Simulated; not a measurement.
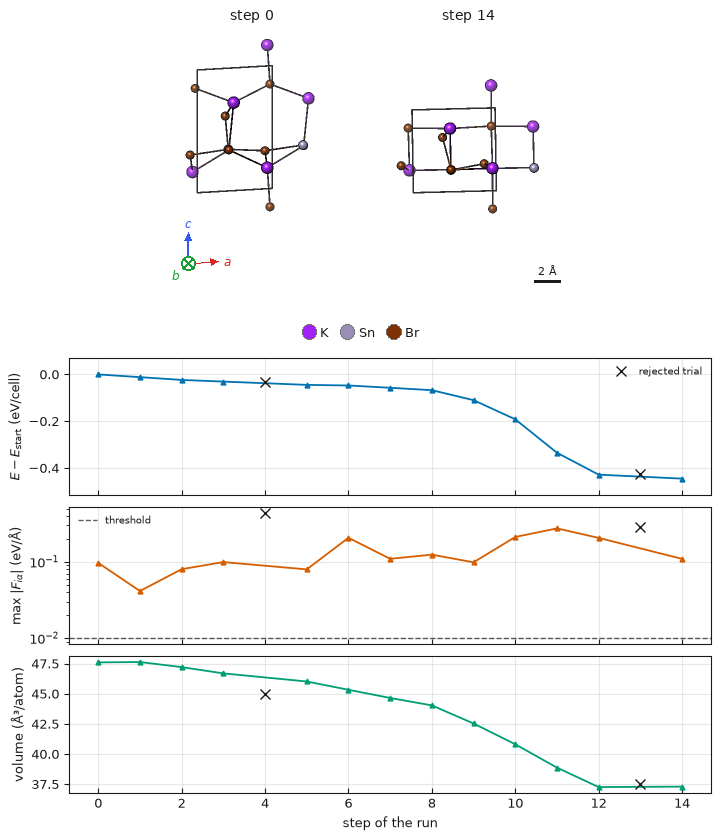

First and last geometry of a relaxation of a crystal of K2SnBr4 (built on the Al2ZnSe4-6 type type), with the history of the run. Style: ball-and-stick. Shown: the cell of the calculation, along the b axis.

All numbers below come from an electronic-structure code, DFT, r2SCAN+rVV10, plane waves, PAW. Set-up: plane-wave cutoff 500 eV; k-point mesh 4 × 4 × 4; occupations fermi dirac; smearing width 0.03 eV; no spin polarisation; cell and atoms relaxed; force threshold 0.01 eV/Å; at most 120 steps.

Did the run converge, and what did it change?

Answer. The run was cut off at its time limit before the relaxation converged, so the last structure is only a point on the way. A K atom moves most relative to the cell: 0.67 Å along [1 0 3]. Largest moves by element: K 0.67 Å, Sn 0.57 Å, Br 0.49 Å. Cell: a 5.824 → 6.455 Å (+10.8 %), b 6.008 → 6.283 Å (+4.6 %), c 9.540 → 6.438 Å (−32.5 %), β 86.7° → 89.6°. Volume −21.6 %. Some distances before and after: Br–K 6.510 → 3.280 Å, Br–K 5.878 → 3.237 Å, Br–Sn 2.990 → 3.890 Å, Br–K 3.693 → 3.201 Å. New near contacts form, among them: Br–K (5.88 → 3.24 Å), Br–K (6.51 → 3.28 Å). Near contacts open, among them: Br–Sn (2.99 → 3.89 Å). Among the angles between lasting bonds that change: Br–K–Br 123.7° → 178.7°, K–Br–K 123.7° → 178.7°, K–Br–K 132.5° → 176.0°. The space group stays Pm (No. 6). The energy falls by 0.445 eV per cell of the calculation in 12 accepted moves (14 points after the start). The largest force component goes from 0.097 to 0.11 eV/Å. Pressure: 0.10 GPa at the start and 0.11 GPa at the end. The line search rejected the trial steps at points 4, 13 of the run, counted from 0.

```tsv
step	E − E(0), meV/atom	largest force component, eV/Å	pressure, GPa	volume, Å³/atom	note
0	0.00	0.0970	0.10	47.607	
1	-1.67	0.0414	-0.04	47.636	
2	-3.36	0.0801	-0.12	47.215	
3	-4.37	0.0992	-0.14	46.693	
4	-4.40	0.4368	0.41	44.997	rejected
5	-6.38	0.0796	-0.06	46.022	
6	-6.75	0.2067	0.16	45.334	
7	-8.15	0.1096	0.08	44.654	
8	-9.61	0.1242	-0.02	44.040	
9	-15.70	0.0986	-0.09	42.537	
10	-27.37	0.2118	0.02	40.816	
11	-47.79	0.2745	-0.06	38.876	
12	-61.15	0.2061	0.20	37.262	
13	-60.94	0.2835	-0.32	37.543	rejected
14	-63.57	0.1094	0.11	37.301
```

The r2SCAN+rVV10 relaxation behind this (7 atoms in its input) was stopped at its time limit after 7.6 min of wall time on 4 threads of Arm Neoverse V1, with a peak memory of 1.5 GiB. Command: `dft run input.yaml --threads 4 --pin off --max-ram 4608MiB --backend cpu --events-out ev --progress --plain --runs-dir out`. The host was shared with other jobs. The program was a development build.
